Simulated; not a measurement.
# Sn: a trial structure relaxed

Where does Sn go from the start given, O type (C2/m, No. 12)?

Computed with an electronic-structure code (DFT PBE, scalar-relativistic, plane waves, PAW, unless a step's input says otherwise).

**1. The starting structure**

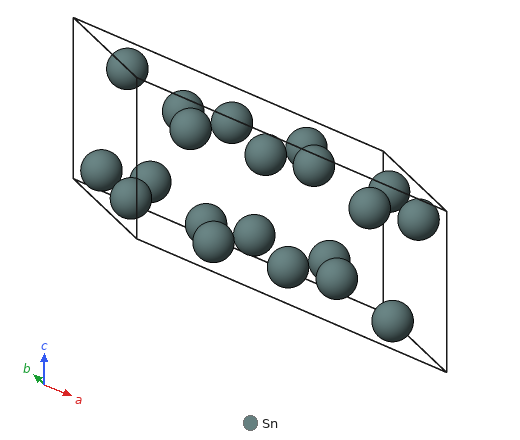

Start, viewed slightly off an axis; tin teal. The cell drawn here is the conventional one.

Structure file:

```xyz
8
Lattice="6.4436 -4.5542 0.0000 6.4436 4.5542 0.0000 -2.6587 0.0000 5.3794" Properties=species:S:1:pos:R:3 pbc="T T T"
Sn   10.1823    0.0000    0.9360
Sn    0.0463    0.0000    4.4434
Sn    2.7015    0.0000    1.0006
Sn    7.5271    0.0000    4.3789
Sn    6.4264   -2.1232    0.9737
Sn    3.8022   -2.1232    4.4058
Sn    3.8022    2.1232    4.4058
Sn    6.4264    2.1232    0.9737
```

**2. Quick check of gap, pressure and forces**

The input, input.yaml:

```yaml
crystal:
  lattice:
    - [6.4436362645, -4.5542036484, 0.0]
    - [6.4436362645, 4.5542036484, 0.0]
    - [-2.6586912149, 0.0, 5.3794418426]
  atoms:
    - { symbol: Sn, position: [0.826, 0.826, 0.174] }
    - { symbol: Sn, position: [0.174, 0.174, 0.826] }
    - { symbol: Sn, position: [0.248, 0.248, 0.186] }
    - { symbol: Sn, position: [0.752, 0.752, 0.814] }
    - { symbol: Sn, position: [0.7691, 0.3029, 0.181] }
    - { symbol: Sn, position: [0.6971, 0.2309, 0.819] }
    - { symbol: Sn, position: [0.2309, 0.6971, 0.819] }
    - { symbol: Sn, position: [0.3029, 0.7691, 0.181] }
basis:
  ecutwfc: 420
kpoints:
  mp_grid: { grid: [4, 4, 4] }
hamiltonian:
  xc: pbe
scf:
  occupations: { method: gaussian, width: 0.1 }
  lower_state_search: "off"
output:
  forces: true
  stress: true
  eigenvalues: true
```

The log of the run, shortened:

```text
[...]
SCF converged after 8 iterations
Free energy (F): -48159.459557 eV
[...]
E sigma→0 (E₀):  -48159.436985 eV
Entropy (-TS):   -0.045143 eV (-5.643 meV/atom)
Fermi energy:    5.986497 eV
[...]
--- Forces (eV/Å), atoms counted from 1 ---
  atom   1  Sn     0.11274366     0.00000000    27.79748928
  atom   2  Sn    -0.11274366    -0.00000000   -27.79748928
  atom   3  Sn     0.03583866    -0.00000000    27.89907235
  atom   4  Sn    -0.03583866     0.00000000   -27.89907235
  atom   5  Sn    -0.45541801    -0.01383899    26.84269692
  atom   6  Sn     0.45541801    -0.01383899   -26.84269692
  atom   7  Sn     0.45541801     0.01383899   -26.84269692
  atom   8  Sn    -0.45541801     0.01383899    26.84269692
[...]
--- Stress (GPa, compression-positive) ---
       -3.417997      -0.000000      -1.073516
       -0.000000      -2.483724      -0.000000
       -1.073519      -0.000000     102.878691
  P = ⅓ Tr σ = 32.3257 GPa (323.257 kbar)
--- Band table (eV; the first three rows and the last of 24) ---
[...]
```

It took 5.5 s on 4 threads of an x86-64 CPU, shared host; peak memory 1 GiB.

Read-out: pressure 32.3 GPa, largest force 27.90 eV/Å, gap on this mesh none (metal). Stress or forces are large, so a loose relaxation on a coarse mesh comes first.

**3. Rough relaxation on the coarse mesh**

Changes to input.yaml since step 2:

```diff
@@ -27 +27,6 @@
   eigenvalues: true
+relax:
+  adjacent_minimum: "off"
+  f_tol: 0.04
+  max_steps: 70
+  cell: { stress_tol: 0.4 }
```

The log of the run:

```text
Warning: RAYON_NUM_THREADS=4 ignored (pool sized by the plan → 4); use --threads N
Engine: dft, x86_64-unknown-linux-gnu
Pseudopotentials: kind: paw
Pseudopotential: Sn, paw, valence charge 14, recommended cutoff 420 eV (normal), Sn.paw
Functional definition: PBE
  parameter kappa = 0.804
  parameter beta = 0.06672455060314922
  exchange = pbe_x(kappa = kappa, mu = beta*pi^2/3)
  correlation = pbe_c(beta = beta)
Crystal: 8 atoms, lattice volume = 315.726 Å³
Basis set: ecut = 420 eV, 6177 PW (Γ), exchange–correlation on 108×108×90 points (8 copies of the dense FFT grid, shifted against one another)
Bands: 68, of which v1, the nominal top of the filled ones, is band 56 counted from 1 (55 counted from 0)
Symmetry: 4 space group operations
Space group: C2/m (ITA 12), of the structure as read, at distance tolerance 6.8e-5 Å
k-points: 24 of 64
Non-local potential: Sn, projectors of the file, l = 0: 2, l = 1: 2, l = 2: 2, l = 3: 2
PAW form: soft (Blöchl's): semilocal exchange-correlation on the pseudo side does not see the compensation charge
PAW one-centre angular grid: Sn, 590 points (default); XC on 64 Gauss nodes
Initial density: superposition of atomic densities (neutral atoms: chi_scale 0, normalization atom), corrected by the library's trained network
Initial wavefunctions: pseudopotential atomic-orbital guess
Functional: x = pbe(κ = 0.804, μ = 0.2195149727645171), c = pbe(β = 0.06672455060314922)
SCF iter   1: F=—  HF=-48159.474363 eV  |F-HF|=—  |Δ(HF+E_count)|=         —  Δρ=3.95e-3  dr2=7.22e-2  ethr=1.77e-3  ⟨swp⟩=10.0  Hψ=8242  notcnv=0
preconditioner: auto → LDOS  [metal: Δε(μ)=0.002 eV  Ē_g=6.532 eV  σ=0.100 eV  W_gap=0.01  n_scr=60 (ndim 8)  ℏωp=11.8 eV  f_vac=0.015  D(μ)=9.16/eV (n_scr^D=60)  β→1.0]
SCF iter   2: F=—  HF=-48159.469216 eV  |F-HF|=—  |Δ(HF+E_count)|=   5.15e-3  Δρ=2.64e-3  dr2=3.32e-2  ethr=6.45e-5  ⟨swp⟩=2.0  Hψ=3436  notcnv=0  defer=74
SCF iter   3: F=—  HF=-48159.460290 eV  |F-HF|=—  |Δ(HF+E_count)|=   8.93e-3  Δρ=8.73e-4  dr2=4.46e-3  ethr=2.96e-5  ⟨swp⟩=2.0  Hψ=3003  notcnv=0  defer=74
SCF iter   4: F=—  HF=-48159.459434 eV  |F-HF|=—  |Δ(HF+E_count)|=   8.56e-4  Δρ=1.98e-4  dr2=3.01e-4  ethr=3.98e-6  ⟨swp⟩=2.0  Hψ=2891  notcnv=0  defer=74
SCF iter   5: F=—  HF=-48159.459479 eV  |F-HF|=—  |Δ(HF+E_count)|=   4.47e-5  Δρ=4.89e-5  dr2=1.58e-5  ethr=2.69e-7  ⟨swp⟩=3.0  Hψ=3124  notcnv=0  defer=74
SCF iter   6: F=—  HF=-48159.459557 eV  |F-HF|=—  |Δ(HF+E_count)|=   7.82e-5  Δρ=2.16e-5  dr2=1.98e-6  ethr=1.41e-8  ⟨swp⟩=2.0  Hψ=2898  notcnv=0  defer=74
SCF iter   7: F=—  HF=-48159.459557 eV  |F-HF|=—  |Δ(HF+E_count)|=   1.96e-7  Δρ=4.90e-6  dr2=1.53e-7  ethr=1.77e-9  ⟨swp⟩=2.0  Hψ=2896  notcnv=0  defer=74
SCF iter   8: F=-48159.459557 eV  HF=-48159.459557 eV  |F-HF|=1.12e-8  |Δ(HF+E_count)|=   7.63e-8  Δρ=2.37e-6  dr2=2.48e-8  ethr=8.93e-11  ⟨swp⟩=12.7  Hψ=8725  notcnv=0
SCF 1 converged in 8 iterations: F = -48159.459557 eV  dr2 = 2.48e-8
relax step   1: F+E_penalty+E_count = -48159.45955671 eV  Δ(F+E_penalty+E_count) = +0.000e0 eV  max|allowed force component| = 2.790e1 eV/Å  Δτ_max = 0.0000 Å  P = +32.326 GPa  Ω = 315.726 Å³  (8 SCF iters, dr2 threshold 1.00e-7 eV, accepted)
[... from here on, the SCF cycles and remarks between the steps are left out ...]
relax step   2: F+E_penalty+E_count = -48184.52135298 eV  Δ(F+E_penalty+E_count) = -2.506e1 eV  max|allowed force component| = 5.930e0 eV/Å  Δτ_max = 0.1950 Å  P = +3.710 GPa  Ω = 324.043 Å³  energy of the carried Pulay correction = -4.185e-3 eV  (8 SCF iters, dr2 threshold 8.00e-7 eV, accepted)
relax step   3: F+E_penalty+E_count = -48188.15523374 eV  Δ(F+E_penalty+E_count) = -3.634e0 eV  max|allowed force component| = 3.841e0 eV/Å  Δτ_max = 0.1276 Å  P = +1.445 GPa  Ω = 294.335 Å³  energy of the carried Pulay correction = +1.129e-2 eV  (7 SCF iters, dr2 threshold 8.00e-7 eV, accepted)
relax step   4: F+E_penalty+E_count = -48190.81475441 eV  Δ(F+E_penalty+E_count) = -2.660e0 eV  max|allowed force component| = 2.093e0 eV/Å  Δτ_max = 0.1218 Å  P = +0.236 GPa  Ω = 266.980 Å³  energy of the carried Pulay correction = +2.693e-2 eV  (7 SCF iters, dr2 threshold 8.00e-7 eV, accepted)
relax step   5: F+E_penalty+E_count = -48192.15118122 eV  Δ(F+E_penalty+E_count) = -1.336e0 eV  max|allowed force component| = 1.166e0 eV/Å  Δτ_max = 0.1779 Å  P = +1.960 GPa  Ω = 236.975 Å³  energy of the carried Pulay correction = +4.589e-2 eV  (6 SCF iters, dr2 threshold 8.00e-7 eV, accepted)
relax step   6: F+E_penalty+E_count = -48192.58149225 eV  Δ(F+E_penalty+E_count) = -4.303e-1 eV  max|allowed force component| = 3.266e-1 eV/Å  Δτ_max = 0.1914 Å  P = +3.962 GPa  Ω = 219.095 Å³  energy of the carried Pulay correction = +5.819e-2 eV  (7 SCF iters, dr2 threshold 8.00e-7 eV, accepted)
relax step   7: F+E_penalty+E_count = -48192.87304750 eV  Δ(F+E_penalty+E_count) = -2.916e-1 eV  max|allowed force component| = 2.552e-1 eV/Å  Δτ_max = 0.2000 Å  P = +1.067 GPa  Ω = 226.372 Å³  energy of the carried Pulay correction = +5.309e-2 eV  (7 SCF iters, dr2 threshold 8.00e-7 eV, accepted)
relax step   8: F+E_penalty+E_count = -48193.03506849 eV  Δ(F+E_penalty+E_count) = -1.620e-1 eV  max|allowed force component| = 1.436e-1 eV/Å  Δτ_max = 0.2000 Å  P = +0.502 GPa  Ω = 227.503 Å³  energy of the carried Pulay correction = +5.230e-2 eV  (7 SCF iters, dr2 threshold 8.00e-7 eV, accepted)
relax step   9: F+E_penalty+E_count = -48193.05584975 eV  Δ(F+E_penalty+E_count) = -2.078e-2 eV  max|allowed force component| = 3.010e-1 eV/Å  Δτ_max = 0.1951 Å  P = +0.281 GPa  Ω = 230.051 Å³  energy of the carried Pulay correction = +5.056e-2 eV  (6 SCF iters, dr2 threshold 8.00e-7 eV, accepted)
relax step  10: F+E_penalty+E_count = -48193.15248012 eV  Δ(F+E_penalty+E_count) = -9.663e-2 eV  max|allowed force component| = 7.898e-2 eV/Å  Δτ_max = 0.2000 Å  P = -0.219 GPa  Ω = 229.428 Å³  energy of the carried Pulay correction = +5.098e-2 eV  (6 SCF iters, dr2 threshold 8.00e-7 eV, accepted)
relax step  11: F+E_penalty+E_count = -48193.20765078 eV  Δ(F+E_penalty+E_count) = -5.517e-2 eV  max|allowed force component| = 1.321e-1 eV/Å  Δτ_max = 0.1951 Å  P = -0.108 GPa  Ω = 227.763 Å³  energy of the carried Pulay correction = +5.213e-2 eV  (6 SCF iters, dr2 threshold 8.00e-7 eV, accepted)
relax step  12: F+E_penalty+E_count = -48193.28768451 eV  Δ(F+E_penalty+E_count) = -8.003e-2 eV  max|allowed force component| = 4.300e-2 eV/Å  Δτ_max = 0.1456 Å  P = +0.102 GPa  Ω = 226.556 Å³  energy of the carried Pulay correction = +5.296e-2 eV  (6 SCF iters, dr2 threshold 8.00e-7 eV, accepted)
relax step  13: F+E_penalty+E_count = -48193.29919101 eV  Δ(F+E_penalty+E_count) = -1.151e-2 eV  max|allowed force component| = 3.239e-2 eV/Å  Δτ_max = 0.0257 Å  P = +0.090 GPa  Ω = 226.553 Å³  energy of the carried Pulay correction = +5.296e-2 eV  (5 SCF iters, dr2 threshold 8.00e-7 eV, accepted)
relax step  14: F+E_penalty+E_count = -48193.30349641 eV  Δ(F+E_penalty+E_count) = -4.305e-3 eV  max|allowed force component| = 1.473e-2 eV/Å  Δτ_max = 0.0461 Å  P = -0.023 GPa  Ω = 227.343 Å³  energy of the carried Pulay correction = +5.242e-2 eV  (7 SCF iters, accepted)
relax step  15: F+E_penalty+E_count = -48193.30539390 eV  Δ(F+E_penalty+E_count) = -1.897e-3 eV  max|allowed force component| = 2.843e-2 eV/Å  Δτ_max = 0.0487 Å  P = -0.066 GPa  Ω = 227.694 Å³  energy of the carried Pulay correction = +5.217e-2 eV  (7 SCF iters, accepted)
relax step  16: F+E_penalty+E_count = -48193.30795368 eV  Δ(F+E_penalty+E_count) = -2.560e-3 eV  max|allowed force component| = 1.286e-2 eV/Å  Δτ_max = 0.0404 Å  P = -0.073 GPa  Ω = 227.642 Å³  energy of the carried Pulay correction = +5.221e-2 eV  (7 SCF iters, accepted)
relax step  17: F+E_penalty+E_count = -48193.30563943 eV  Δ(F+E_penalty+E_count) = +2.314e-3 eV  max|allowed force component| = 1.286e-2 eV/Å  Δτ_max = 0.0000 Å  P = -0.160 GPa  Ω = 227.642 Å³  stress off target by 2.60e-1 GPa  SCF on the basis re-selected at this cell (its energy is not comparable with the rows above)  (4 SCF iters)
basis re-selected at this cell: Δ(F+E_penalty+E_count) = +2.314e-3 eV, ΔP = -0.088 GPa vs the last step (what re-selecting the basis moved, of the pressure what is left beyond the Pulay correction that the steps carried, after the strain that the cell walked since its last selection, with what the two solves' SCF thresholds leave and, on support functions, any second-order correction that the steps lacked; it is no measure of the basis error at this ecutwfc). The dense FFT grid was sized anew with the basis: this SCF ran on 45×45×45 points, the steps before it on 54×54×45, so part of this shift can come from that change (see relax.cell in the input reference). This SCF's stress stands 2.60e-1 GPa from its target on what of the cell is left free (relax.cell.stress_tol is 4.00e-1 GPa) and its largest allowed force component is 1.29e-2 eV/Å (relax.f_tol is 4.00e-2 eV/Å): within both
SCF converged after 4 iterations
Free energy (F): -48193.305639 eV
Harris-Foulkes:  -48193.305639 eV  (|F-HF|=4.44e-10)
Internal energy: -48193.295040 eV  (E = F + TS)
E sigma→0 (E₀):  -48193.300340 eV
Entropy (-TS):   -0.010599 eV (-1.325 meV/atom)
Fermi energy:    10.285828 eV
--- Per-component energies (eV) ---
  E_band       = -722.025656
  E_kinetic    = 1485.728799
  E_local      = -7011.076047  (includes V_loc(G=0)·N_el)
  E_nonlocal   = -261.350113
  E_hartree    = 4329.013663
  E_xc         = -3061.435803
  E_vxc        = -768.403066  (∫ρ·V_xc dr)
  E_paw        = -33079.849107  (= ΣΔE_a)
  E_vpaw       = -2824.954307  (= ΣTr[D̂ρ^β])
  E_aug_tail   = -0.000004  (compensation charges beyond the density's cutoff)
  E_ewald      = -10594.326429
  E_smearing   = -0.010599  (= −TS)
  E_closure    = 0.000000  (closes the sum)
  Σ components = -48193.305639   (vs F -48193.305639, Δ=0.00e0)
--- Forces (eV/Å), atoms counted from 1 ---
  atom   1  Sn    -0.00268560    -0.00000000    -0.01211257
  atom   2  Sn     0.00268560     0.00000000     0.01211257
  atom   3  Sn     0.01286471    -0.00000000    -0.00452556
  atom   4  Sn    -0.01286471     0.00000000     0.00452556
  atom   5  Sn     0.01026661     0.00153866    -0.00235787
  atom   6  Sn    -0.01026661     0.00153866     0.00235787
  atom   7  Sn    -0.01026661    -0.00153866     0.00235787
  atom   8  Sn     0.01026661    -0.00153866    -0.00235787
  max |Σ_I F_I| component: 0.00e0 eV/Å
--- Stress (GPa, compression-positive) ---
       -0.008707      -0.000000      -0.041815
       -0.000000      -0.259604      -0.000000
       -0.041815      -0.000000      -0.212959
  P = ⅓ Tr σ = -0.1604 GPa (-1.604 kbar)
--- Band table (eV; the first three rows and the last of 24) ---
  k-point 0: bands = ["-11.4457", "-11.4262", "-11.4195", "-11.4194", "-11.4153", "-11.4151", "-11.3868", "-11.3753", "-11.3752", "-11.3636", "-11.3586", "-11.3467", "-11.3464", "-11.3365", "-11.3357", "-11.3353", "-11.3297", "-11.3249", "-11.3007", "-11.2663", "-11.2637", "-11.2636", "-11.2521", "-11.2520", "-11.2493", "-11.2446", "-11.2444", "-11.2332", "-11.2285", "-11.2212", "-11.2103", "-11.1931", "-11.1919", "-11.1919", "-11.1889", "-11.1888", "-11.1862", "-11.1820", "-11.1572", "-11.1567", "-0.7025", "2.5793", "3.4887", "3.4938", "4.0826", "4.4248", "4.8313", "4.8391", "5.5993", "6.4261", "6.6545", "6.6588", "6.9140", "7.1032", "7.1047", "10.5604", "10.5636", "12.7847", "13.0889", "13.2485", "13.2552", "13.2986", "13.9834", "13.9850", "14.3104", "14.3130", "15.5573", "15.9469"]
[... 3 lines left out ...]
--- Relaxed structure (16 steps of the walk, 16 accepted, 1 SCFs on fresh bases) ---
  F+E_penalty+E_count = -48193.30563943 eV   max|allowed force component| = 1.286e-2 eV/Å   (the final SCF, on the basis selected at the relaxed cell)
  cell:  # Å, volume = 227.6416 Å³
    - [5.684808801054795, -3.337114873543326, -0.0981459132460692]
    - [5.684808801054795, 3.337114873543326, -0.0981459132460692]
    - [-2.427530172105462, -7.289462391705224e-32, 6.041679897717466]
  atoms:
    - { symbol: Sn, position: [0.8000905972227164, 0.8000905972227164, 0.2661639299303146] }
    - { symbol: Sn, position: [0.19990940277728342, 0.19990940277728342, 0.7338360700696853] }
    - { symbol: Sn, position: [0.2982090163146949, 0.2982090163146949, 0.2641395444397523] }
    - { symbol: Sn, position: [0.7017909836853052, 0.7017909836853052, 0.7358604555602476] }
    - { symbol: Sn, position: [0.7982223830503191, 0.2996799160288461, 0.26474730216880615] }
    - { symbol: Sn, position: [0.7003200839711539, 0.20177761694968088, 0.7352526978311936] }
    - { symbol: Sn, position: [0.20177761694968085, 0.7003200839711539, 0.7352526978311935] }
    - { symbol: Sn, position: [0.2996799160288461, 0.7982223830503191, 0.26474730216880615] }
```

It took 92 s on 4 threads of an x86-64 CPU, shared host; peak memory 1.1 GiB.

Step by step:

| step | E - E(step 1) (eV/cell) | largest force component (eV/Å) | pressure (GPa) | volume (Å³) |
| --- | --- | --- | --- | --- |
| 1 | 0.0000 | 27.8991 | 32.33 | 315.73 |
| 2 | -25.0618 | 5.9299 | 3.71 | 324.04 |
| 3 | -28.6957 | 3.8412 | 1.44 | 294.33 |
| 4 | -31.3552 | 2.0934 | 0.24 | 266.98 |
| 5 | -32.6916 | 1.1657 | 1.96 | 236.97 |
| 6 | -33.1219 | 0.3266 | 3.96 | 219.10 |
| 7 | -33.4135 | 0.2552 | 1.07 | 226.37 |
| 8 | -33.5755 | 0.1436 | 0.50 | 227.50 |
| 9 | -33.5963 | 0.3010 | 0.28 | 230.05 |
| 10 | -33.6929 | 0.0790 | -0.22 | 229.43 |
| 11 | -33.7481 | 0.1321 | -0.11 | 227.76 |
| 12 | -33.8281 | 0.0430 | 0.10 | 226.56 |
| 13 | -33.8396 | 0.0324 | 0.09 | 226.55 |
| 14 | -33.8439 | 0.0147 | -0.02 | 227.34 |
| 15 | -33.8458 | 0.0284 | -0.07 | 227.69 |
| 16 | -33.8484 | 0.0129 | -0.07 | 227.64 |
| 17 | -33.8461 | 0.0129 | -0.16 | 227.64 |

Step 1 is the start. Step 17 repeats the geometry before it on a plane-wave basis chosen anew for that cell, so its energy need not be comparable with the rows above.

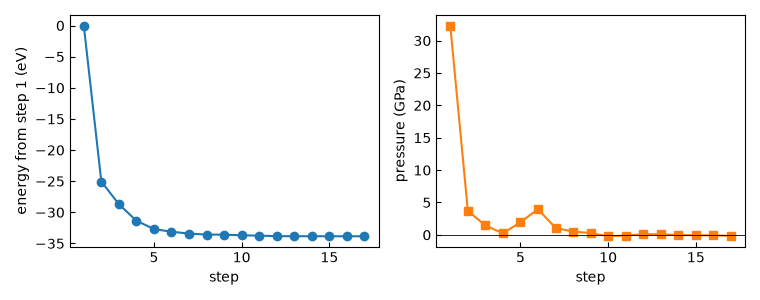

Energy and pressure along the relaxation.

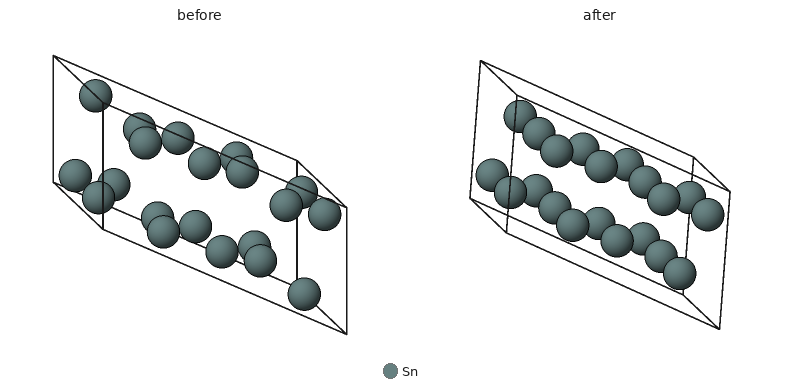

The structure before (left) and after (right) the relaxation, drawn at the same scale.

Lengths and angles in the start's conventional setting:

|  | before | after | change |
| --- | --- | --- | --- |
| a (Å) | 12.887 | 11.371 | -11.8 % |
| b (Å) | 9.108 | 6.674 | -26.7 % |
| c (Å) | 6.001 | 6.511 | +8.5 % |
| β (°) | 116.30 | 112.88 | -2.9 % |
| volume (Å³/atom) | 39.47 | 28.46 | -27.9 % |
| shortest distance (Å) | 1.937 | 3.184 | +64.4 % |
| space group (0.01 Å) | C2/m | C2/m | same |

Forces and stress were held to the start's 4 operations: a distortion of lower symmetry was not tested.

(Continued in part 2 of 2.)
